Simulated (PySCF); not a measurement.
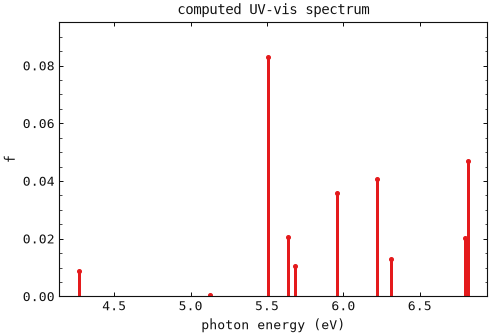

Vertical TDDFT excitations, B3LYP/def2-SVPD, PySCF 2.14.0, at a PBE0-D3(BJ)/def2-SVP geometry (no frequency check), gas phase. The lowest 10 singlet states are shown.

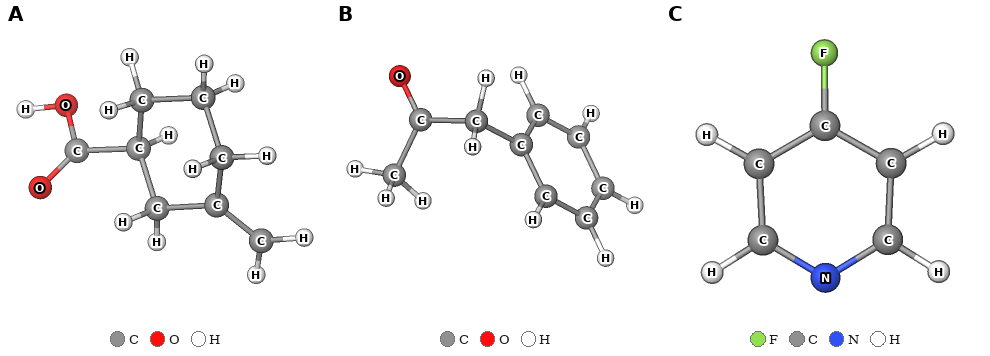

Whose absorption spectrum is this? Choose among the lettered structures.

Structure B, C₉H₁₀O, SMILES CC(=O)Cc1ccccc1. Its lowest singlet lies at 4.27 eV (f = 0.009) and the brightest of those computed is S3 at 5.51 eV (225 nm), f = 0.083, mixed, the largest part being HOMO−2 → LUMO (41 %).

Caveats: states above the negative HOMO energy depend on the basis; one conformer of a flexible molecule; core orbitals are frozen in the response.

Run times: 3 timed runs behind this (TDDFT B3LYP/def2-SVPD; inputs of 11 to 22 atoms) took 82 s to 9 min of wall time each, on one thread (processor not recorded).
